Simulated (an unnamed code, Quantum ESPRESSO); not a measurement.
# Thickness dependence of 2H-CrSe2, part 4 of 9

What does each added layer of 2H-CrSe2 bring in screening, and what does it do to the gap?

Quantum ESPRESSO 7.5; plane-wave DFT, PBE, GBRV ultrasoft pseudopotentials; geometry by the unnamed code with PAW datasets.

So far. Step 6 (Potential by pp.x, 1 layer): The slope in the vacuum is 0.100 eV/Å for an applied 0.10 V/Å, as it should be. Step 7 (Band structure, 1 layer: no field): Along this path the valence top lies at K and the conduction bottom at K.

## Step 9: Geometry from the unnamed code, 2 layers

Level of this step: plane-wave DFT, PBE-D3(BJ), unnamed-code PAW (unnamed code).

System of this step: 2H-CrSe2, 2 layers, AA' stacking. The cell holds 6 atoms: 4 Se and 2 Cr. Cell: a = 3.210 Å, b = 3.210 Å, c = 26.837 Å, α = 90.0°, β = 90.0°, γ = 120.0°. It derives from CrSe2. Vacuum lies along c.

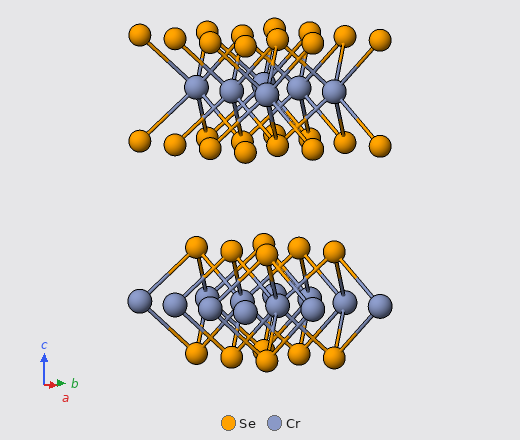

The cell of this step (selenium orange, chromium light blue). Bonds to atoms that aren't drawn are left out. 3×2×1 cells are drawn. Some periodic images of atoms are drawn too.

input.yaml

```yaml
crystal:
  lattice:
    - [3.21, 0.0, 0.0]
    - [-1.605, 2.7799415461, 0.0]
    - [0.0, 0.0, 26.8374502675]
  atoms:
    - { symbol: Se, position: [0.3333333333, 0.6666666667, 0.316721593] }
    - { symbol: Cr, position: [0.0, 0.0, 0.3776201713] }
    - { symbol: Se, position: [0.3333333333, 0.6666666667, 0.4385187496] }
    - { symbol: Se, position: [0.0, 0.0, 0.5614812504] }
    - { symbol: Cr, position: [0.3333333333, 0.6666666667, 0.6223798287] }
    - { symbol: Se, position: [0.0, 0.0, 0.683278407] }
kpoints:
  mp_grid: { grid: [12, 12, 1] }
hamiltonian:
  xc: pbe
  dispersion: d3bj
scf:
  occupations: { method: fermi_dirac, width: 0.05 }
  convergence: { dr2_threshold: 1.0e-08 }
efield:
  axis: 3
  dipole_correction: true
  ramp_position: 0.97
  ramp_width: 0.04
relax:
  f_tol: 0.01
  cell: { fix: [c, alpha, beta] }
output:
  write_potential: true
  write_density: true
  volumetric_format: npy
```

Run with:

```
$ dft run input.yaml --threads 4 --pin off --max-ram 16384MiB --backend cpu --events-out ev --progress --plain --runs-dir out
```

Numbers of over 12 decimals in the logs are rounded to 6 here.

The log of the run:

```text
[...]
Crystal: 6 atoms, lattice volume = 239.487 Å³
Basis set: ecut = 420 eV, 4745 PW (Γ), exchange–correlation on 48×48×360 points (8 copies of the dense FFT grid, shifted against one another)
Bands: 56, of which v1, the nominal top of the filled ones, is band 46 counted from 1 (45 counted from 0)
Symmetry: 6 space group operations
k-points: 19 of 144 (time reversal used)
[...]
SCF iter   1: F=—  HF=-28636.614332 eV  |F-HF|=—  |Δ(HF+E_count)|=         —  Δρ=4.32e-3  dr2=2.49e-1  ethr=1.77e-3  p=0.000 e·Å  D=1.91e-4 V/Å  ΔV_dip=-0.01 eV  dr2_dipole=1.43e-6  V_vac-E_F(+/−)=4.39/4.40 eV  ⟨swp⟩=9.0  Hψ=4281  notcnv=0
[...]
SCF iter  13: F=-28636.601940 eV  HF=-28636.601940 eV  |F-HF|=2.18e-8  |Δ(HF+E_count)|=   1.37e-8  Δρ=1.40e-6  dr2=5.75e-9  ethr=1.09e-11  p=0.000 e·Å  D=8.38e-6 V/Å  ΔV_dip=-0.00 eV  dr2_dipole=1.15e-12  V_vac-E_F(+/−)=4.77/4.77 eV  ⟨swp⟩=6.6  Hψ=5723  notcnv=0
SCF 1 converged in 13 iterations: F = -28636.601940 eV  dr2 = 5.75e-9
[...]
relax step   1: F+E_penalty+E_count = -28636.60193989 eV  Δ(F+E_penalty+E_count) = +0.000e0 eV  max|allowed force component| = 1.009e0 eV/Å  Δτ_max = 0.0000 Å  P = -3.107 GPa  Ω = 239.487 Å³  fix = [c, alpha, beta]  reactions: c -4.611 GPa  (13 SCF iters, accepted)
Crystal: 6 atoms, lattice volume = 237.601 Å³
Basis set: ecut = 420 eV, 4721 PW (Γ), exchange–correlation on 48×48×360 points (8 copies of the dense FFT grid, shifted against one another)
[...]
SCF iter  13: F=-28636.756468 eV  HF=-28636.756468 eV  |F-HF|=1.71e-9  |Δ(HF+E_count)|=   6.12e-9  Δρ=8.32e-7  dr2=2.81e-9  ethr=1.09e-11  p=0.000 e·Å  D=5.69e-6 V/Å  ΔV_dip=-0.00 eV  dr2_dipole=5.90e-10  V_vac-E_F(+/−)=4.84/4.84 eV  ⟨swp⟩=8.4  Hψ=6128  notcnv=0
SCF 2 converged in 13 iterations: F = -28636.756468 eV  dr2 = 2.81e-9
[...]
relax step   2: F+E_penalty+E_count = -28636.75646816 eV  Δ(F+E_penalty+E_count) = -1.545e-1 eV  max|allowed force component| = 3.658e-1 eV/Å  Δτ_max = 0.1927 Å  P = +0.139 GPa  Ω = 237.601 Å³  energy of the carried Pulay correction = +1.306e-4 eV  fix = [c, alpha, beta]  reactions: c +1.189 GPa  (13 SCF iters, accepted)
Crystal: 6 atoms, lattice volume = 232.501 Å³
Basis set: ecut = 420 eV, 4469 PW (Γ), exchange–correlation on 48×48×360 points (8 copies of the dense FFT grid, shifted against one another)
[...]
SCF iter  14: F=-28636.762980 eV  HF=-28636.762980 eV  |F-HF|=4.47e-9  |Δ(HF+E_count)|=   1.15e-8  Δρ=8.31e-7  dr2=3.58e-9  ethr=1.09e-11  p=-0.000 e·Å  D=-1.86e-6 V/Å  ΔV_dip=0.00 eV  dr2_dipole=2.45e-11  V_vac-E_F(+/−)=4.68/4.68 eV  ⟨swp⟩=8.7  Hψ=5811  notcnv=0
SCF 3 converged in 14 iterations: F = -28636.762980 eV  dr2 = 3.58e-9
relax step   3: F+E_penalty+E_count = -28636.76298021 eV  Δ(F+E_penalty+E_count) = -6.512e-3 eV  max|allowed force component| = 2.097e-1 eV/Å  Δτ_max = 0.1947 Å  P = +0.260 GPa  Ω = 232.501 Å³  energy of the carried Pulay correction = +4.889e-4 eV  fix = [c, alpha, beta]  reactions: c +0.180 GPa  (14 SCF iters, accepted)
[...]
relax step   4: F+E_penalty+E_count = -28636.78095660 eV  Δ(F+E_penalty+E_count) = -1.798e-2 eV  max|allowed force component| = 7.915e-2 eV/Å  Δτ_max = 0.1641 Å  P = -0.204 GPa  Ω = 233.673 Å³  energy of the carried Pulay correction = +4.059e-4 eV  fix = [c, alpha, beta]  reactions: c -0.454 GPa  (14 SCF iters, accepted)
[...]
relax step   5: F+E_penalty+E_count = -28636.78339713 eV  Δ(F+E_penalty+E_count) = -2.441e-3 eV  max|allowed force component| = 1.797e-2 eV/Å  Δτ_max = 0.0416 Å  P = -0.015 GPa  Ω = 233.938 Å³  energy of the carried Pulay correction = +3.871e-4 eV  fix = [c, alpha, beta]  reactions: c -0.017 GPa  (11 SCF iters, accepted)
[...]
relax step   6: F+E_penalty+E_count = -28636.78360713 eV  Δ(F+E_penalty+E_count) = -2.100e-4 eV  max|allowed force component| = 2.594e-3 eV/Å  Δτ_max = 0.0106 Å  P = -0.006 GPa  Ω = 233.843 Å³  energy of the carried Pulay correction = +3.939e-4 eV  fix = [c, alpha, beta]  reactions: c -0.021 GPa  (10 SCF iters, accepted)
[...]
SCF iter   5: F=-28636.783192 eV  HF=-28636.783192 eV  |F-HF|=5.02e-10  |Δ(HF+E_count)|=   5.78e-9  Δρ=5.87e-7  dr2=1.43e-9  ethr=1.09e-11  p=0.000 e·Å  D=3.85e-6 V/Å  ΔV_dip=-0.00 eV  dr2_dipole=6.94e-13  V_vac-E_F(+/−)=4.76/4.76 eV  ⟨swp⟩=10.7  Hψ=6411  notcnv=0
SCF 7 converged in 5 iterations: F = -28636.783192 eV  dr2 = 1.43e-9
relax step   7: F+E_penalty+E_count = -28636.78319233 eV  Δ(F+E_penalty+E_count) = +4.148e-4 eV  max|allowed force component| = 2.740e-3 eV/Å  Δτ_max = 0.0000 Å  P = -0.005 GPa  Ω = 233.843 Å³  fix = [c, alpha, beta]  reactions: c -0.019 GPa  stress off target by 2.69e-3 GPa on what of the cell is left free  SCF on the basis re-selected at this cell (its energy is not comparable with the rows above)  (5 SCF iters)
[...]
SCF converged after 5 iterations
Free energy (F): -28636.783192 eV
[...]
Internal energy: -28636.783118 eV  (E = F + TS)
E sigma→0 (E₀):  -28636.783155 eV
Entropy (-TS):   -0.000074 eV (-0.012 meV/atom)
Fermi energy:    3.202049 eV
Dipole field:    D = 0.000005 V/Å  (p = 0.000006 e·Å, saw-weighted, corrected)
Work function:   Φ+ = 4.7602 eV   Φ− = 4.7604 eV
[...]
--- Forces (eV/Å), atoms counted from 1 ---
  atom   1  Se    -0.00000000     0.00000000     0.00051893
  atom   2  Cr     0.00000000    -0.00000000     0.00074742
  atom   3  Se    -0.00000000     0.00000000     0.00273984
  atom   4  Se     0.00000000    -0.00000000    -0.00273242
  atom   5  Cr    -0.00000000     0.00000000    -0.00074699
  atom   6  Se     0.00000000    -0.00000000    -0.00052821
  max |Σ_I F_I| component: 1.42e-6 eV/Å
--- Stress (GPa, compression-positive) ---
        0.002692       0.000000      -0.000000
        0.000000       0.002692      -0.000000
       -0.000000      -0.000000      -0.019281
  P = ⅓ Tr σ = -0.0046 GPa (-0.046 kbar)
--- Band table (eV; the first three rows and the last of 19) ---
  k-point 0: bands = [... 42 lower, 1.8932, 1.8932, 2.3802, 2.8847, 5.6347, 5.6347, 5.7013, 5.7013, ... 6 higher]
  k-point 1: bands = [... 42 lower, 1.8311, 1.9691, 2.3817, 2.8231, 5.2280, 5.2638, 5.3133, 5.3544, ... 6 higher]
  k-point 2: bands = [... 42 lower, 1.5392, 1.9033, 2.3262, 2.5536, 4.4787, 4.5746, 4.6351, 4.8138, ... 6 higher]
  k-point 18: bands = [... 42 lower, 1.0328, 1.0328, 2.7086, 2.7786, 3.5623, 3.5623, 4.2587, 4.5995, ... 6 higher]
--- Relaxed structure (6 steps of the walk, 6 accepted, 1 SCFs on fresh bases) ---
[...]
cell:  # Å, volume = 233.8427 Å³
    - [3.171947, 0.0, 0]
    - [-1.585974, 2.746987, 0]
    - [0, 0, 26.8374502675]
  atoms:
    - { symbol: Se, position: [0.333333, 0.666667, 0.324487] }
    - { symbol: Cr, position: [5.872257246151544e-18, -2.775557561562893e-17, 0.383099] }
    - { symbol: Se, position: [0.333333, 0.666667, 0.441685] }
    - { symbol: Se, position: [-3.393495771755366e-18, -2.7755575615628907e-17, 0.558315] }
    - { symbol: Cr, position: [0.333333, 0.666667, 0.616901] }
[...]
```

Wall time 56 s (4 threads of Arm Neoverse V1, shared host); peak memory 0.7 GiB.

Step by step:

```csv
step,energy less that of the first step (eV),largest force component (eV/Å),pressure (GPa),volume (Å³)
1,0.0000,1.0092,-3.11,239.49
2,-0.1545,0.3658,0.14,237.60
3,-0.1610,0.2097,0.26,232.50
4,-0.1790,0.0791,-0.20,233.67
5,-0.1815,0.0180,-0.01,233.94
6,-0.1817,0.0026,-0.01,233.84
7*,-0.1813,0.0027,0.00,233.84
```

Relaxation steps marked * repeat the geometry before them on a plane-wave basis chosen anew for their cell, so energy and pressure can jump there.

Forces are held to the 6 operations that the run works with; a distortion that breaks them can't arise in this run.

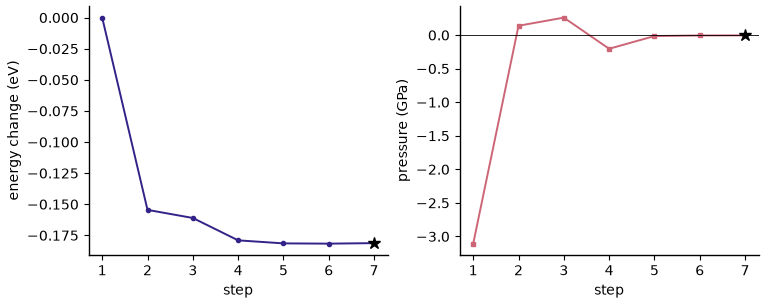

Energy and pressure along the relaxation. Stars mark steps on a basis chosen anew.

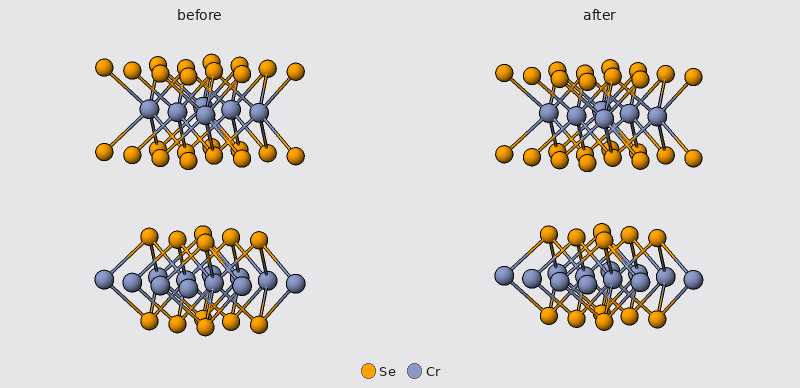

The structure before and after the relaxation, drawn at the same scale. Bonds to atoms that aren't drawn are left out.

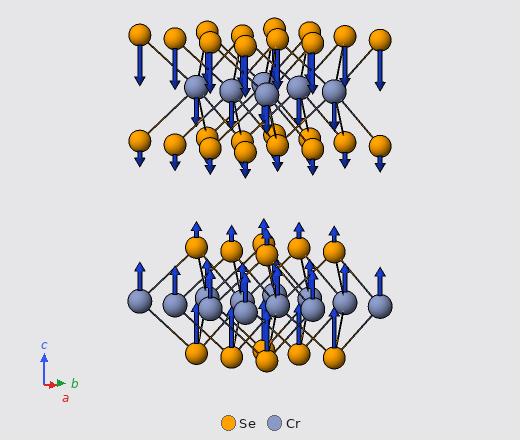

Displacements in the relaxation, exaggerated, measured against the changing cell; the longest in the cell stands for 0.21 Å. Bonds to atoms that aren't drawn are left out. 3×2×1 cells are drawn. Some periodic images of atoms are drawn too.

```csv
cell as run,before,after,change
a (Å),3.210,3.172,-1.2 %
b (Å),3.210,3.172,-1.2 %
```

The atoms that moved most (Å, along periodic axes as changes of fractional coordinates times the final cell, across vacuum about the mean position):

```csv
atom,dx,dy,dz,length
Se6,0.000,0.000,-0.208,0.208
Se1,0.000,0.000,0.208,0.208
Cr5,0.000,0.000,-0.147,0.147
Cr2,0.000,0.000,0.147,0.147
Se3,0.000,0.000,0.085,0.085
Se4,0.000,0.000,-0.085,0.085
```

The relaxed structure:

```cif
data_structure
_symmetry_space_group_name_H-M 'P 1'
_symmetry_Int_Tables_number 1
_cell_length_a 3.1719
_cell_length_b 3.1719
_cell_length_c 26.8375
_cell_angle_alpha 90.000
_cell_angle_beta 90.000
_cell_angle_gamma 120.000
_cell_volume 233.84
loop_
_atom_site_label
_atom_site_type_symbol
_atom_site_fract_x
_atom_site_fract_y
_atom_site_fract_z
_atom_site_occupancy
Se1 Se 0.33333 0.66667 0.32449 1
Cr2 Cr 0.00000 0.00000 0.38310 1
Se3 Se 0.33333 0.66667 0.44168 1
Se4 Se 0.00000 0.00000 0.55832 1
Cr5 Cr 0.33333 0.66667 0.61690 1
Se6 Se 0.00000 0.00000 0.67551 1
```

Read from the output:

* free energy: -28636.7832 eV
* Fermi energy: 3.202 eV
* gap by band count: 0.6776 eV
* dipole along the normal: 6.31e-6 e·Å
* vacuum level at the upper face over a Fermi level inside the gap: 4.760 eV
* vacuum level at the lower face over a Fermi level inside the gap: 4.760 eV

## Step 10: Ground state, 2 layers: no field

Level of this step: plane-wave DFT, PBE, GBRV ultrasoft pseudopotentials (Quantum ESPRESSO 7.5).

n2.f0.in

```
&control
  prefix = 'n2.f0'
  outdir = './out'
  pseudo_dir = './pseudo'
  calculation = 'scf'
  tprnfor = .true.
  tefield = .true.
  dipfield = .true.
/
&system
  ibrav = 0
  nat = 6
  ntyp = 2
  ecutwfc = 40
  ecutrho = 200
  occupations = 'smearing'
  smearing = 'fd'
  degauss = 0.004
  edir = 3
  emaxpos = 0.97
  eopreg = 0.04
  eamp = 0.0
  nbnd = 30
/
&electrons
  conv_thr = 1e-09
  mixing_beta = 0.4
  electron_maxstep = 120
  mixing_mode = 'plain'
/
ATOMIC_SPECIES
  Se  78.9710  se_pbe_v1.uspp.F.UPF
  Cr  51.9961  cr_pbe_v1.5.uspp.F.UPF
CELL_PARAMETERS angstrom
  3.17194748010477 0.00000000000000 -0.00000000000000
  -1.58597374005239 2.74698709724077 0.00000000000000
  -0.00000000000000 0.00000000000000 26.83745026750000
ATOMIC_POSITIONS crystal
  Se  0.333333333333 0.666666666667 0.324486739148
  Cr  0.000000000000 -0.000000000000 0.383099019327
  Se  0.333333333333 0.666666666667 0.441684901959
  Se  -0.000000000000 -0.000000000000 0.558315100343
  Cr  0.333333333333 0.666666666667 0.616900979930
  Se  -0.000000000000 -0.000000000000 0.675513259292
K_POINTS automatic
  12 12 1 0 0 0
```

Run with:

```
$ OMP_NUM_THREADS=1 mpirun -n 4 pw.x -nk 4 -in n2.f0.in > n2.f0.out
```

The log of the run:

```text
[banner, memory and clock lines left out]
Program PWSCF v.7.5 starts
[...]
number of electrons       =        52.00
     number of Kohn-Sham states=           30
     kinetic-energy cutoff     =      40.0000  Ry
     charge density cutoff     =     200.0000  Ry
[...]
number of k points=    74  Fermi-Dirac smearing, width (Ry)=  0.0040
[...]
Dense  grid:    75619 G-vectors     FFT dimensions: (  27,  27, 240)
[...]
negative rho (up, down):  6.102E-03 0.000E+00
[...]
Starting wfcs are   36 randomized atomic wfcs
[...]
negative rho (up, down):  7.004E-03 0.000E+00
[...]
estimated scf accuracy    <       1.25815548 Ry
[...]
negative rho (up, down):  6.392E-03 0.000E+00
[...]
estimated scf accuracy    <       7.62027744 Ry
[...]
negative rho (up, down):  6.428E-03 0.000E+00
[...]
estimated scf accuracy    <       0.59921515 Ry
[...]
negative rho (up, down):  6.445E-03 0.000E+00
[...]
estimated scf accuracy    <       0.14360989 Ry
[...]
negative rho (up, down):  6.383E-03 0.000E+00
[...]
estimated scf accuracy    <       0.02696342 Ry
[...]
negative rho (up, down):  6.287E-03 0.000E+00
[...]
estimated scf accuracy    <       0.08271697 Ry
[...]
negative rho (up, down):  6.248E-03 0.000E+00
[...]
estimated scf accuracy    <       0.02869490 Ry
[...]
negative rho (up, down):  6.240E-03 0.000E+00
[...]
estimated scf accuracy    <       0.00153699 Ry
[...]
negative rho (up, down):  6.238E-03 0.000E+00
[...]
estimated scf accuracy    <       0.00055265 Ry
[...]
negative rho (up, down):  6.242E-03 0.000E+00
[...]
estimated scf accuracy    <       0.00175139 Ry
[...]
negative rho (up, down):  6.242E-03 0.000E+00
[...]
estimated scf accuracy    <       0.00162788 Ry
[...]
negative rho (up, down):  6.245E-03 0.000E+00
[...]
estimated scf accuracy    <       0.00031534 Ry
[...]
negative rho (up, down):  6.245E-03 0.000E+00
[...]
estimated scf accuracy    <       0.00006840 Ry
[...]
negative rho (up, down):  6.242E-03 0.000E+00
[...]
estimated scf accuracy    <       0.00002893 Ry
[...]
negative rho (up, down):  6.241E-03 0.000E+00
[...]
estimated scf accuracy    <       0.00001376 Ry
[...]
negative rho (up, down):  6.240E-03 0.000E+00
[...]
estimated scf accuracy    <       0.00000081 Ry
[...]
negative rho (up, down):  6.240E-03 0.000E+00
[...]
estimated scf accuracy    <       0.00000041 Ry
[...]
negative rho (up, down):  6.240E-03 0.000E+00
[...]
estimated scf accuracy    <       0.00000003 Ry
[...]
negative rho (up, down):  6.240E-03 0.000E+00
[...]
estimated scf accuracy    <       0.00000002 Ry
[...]
negative rho (up, down):  6.240E-03 0.000E+00
[...]
estimated scf accuracy    <          3.1E-09 Ry
[...]
negative rho (up, down):  6.240E-03 0.000E+00
[...]
estimated scf accuracy    <       0.00000002 Ry
[...]
negative rho (up, down):  6.240E-03 0.000E+00
[...]
Total length         48.6868 bohr
[...]
estimated scf accuracy    <          3.1E-09 Ry
[...]
negative rho (up, down):  6.240E-03 0.000E+00
[...]
Computed dipole along edir(3) :
        Dipole                0.0000 Ry au,          0.0000 Debye
        Dipole field          0.0000 Ry au,
        Potential amp.       -0.0000 Ry
        Total length         48.6868 bohr
[...]
the Fermi energy is     2.2272 ev
!    total energy              =    -525.60513950 Ry
     estimated scf accuracy    <          7.3E-12 Ry
     smearing contrib. (-TS)   =      -0.00001110 Ry
     internal energy E=F+TS    =    -525.60512840 Ry
[...]
one-electron contribution =   -3259.30165765 Ry
     hartree contribution      =    1636.34127259 Ry
     xc contribution           =    -163.89194578 Ry
     ewald contribution        =    1261.24720244 Ry
     electric field correction =       0.00000000 Ry
     convergence has been achieved in  23 iterations
     negative rho (up, down):  6.240E-03 0.000E+00
[...]
Total force =     0.007974     Total SCF correction =     0.000008
[...]
```

Numbers from this step:

| Item | Value |
| --- | --- |
| free energy | -7151.2222 eV |
| energy at zero smearing | -7151.2222 eV |
| Fermi energy | 2.227 eV |
| dipole along the normal | 0 e·Å |
| valence top, on the run's zero | 1.913 eV |
| conduction bottom, on the run's zero | 2.589 eV |
| gap by band count | 0.6754 eV |

## Step 11: Potential by pp.x, 2 layers

n2.f0.pot.in

```
&inputpp
  prefix = 'n2.f0'
  outdir = './out'
  filplot = 'n2.f0.pot.dat'
  plot_num = 11
/
```

Run with:

```
$ OMP_NUM_THREADS=1 mpirun -n 4 pp.x -in n2.f0.pot.in > n2.f0.pot.out
```

Numbers from this step:

| Property | Result |
| --- | --- |
| slope of the potential above | 4.71e-5 eV/Å |
| upper vacuum line continued to the top atoms, over the valence top | 5.076 eV |
| slope of the potential below | -3.38e-5 eV/Å |
| lower vacuum line continued to the bottom atoms, over the valence top | 5.076 eV |
| vacuum level at the upper face over the valence top of the mesh | 5.076 eV |
| vacuum level at the lower face over the valence top of the mesh | 5.076 eV |

(Continued in part 5 of 9.)

[Logs are printed without paths, hosts, clocks, repeated set-up lines and the standing remarks that a program may print on its own settings, such as how far it seeks lower states.]

[Hosts, paths, dates, database ids (printed as entryN), source tags and the programs' standing remarks are cut or masked in the printed files.]

[Maps of the electrostatic potential energy from the unnamed code leave out the sawtooth potential of an applied field or a dipole correction, so their vacuum need not be flat; planar profiles and work functions include it.]
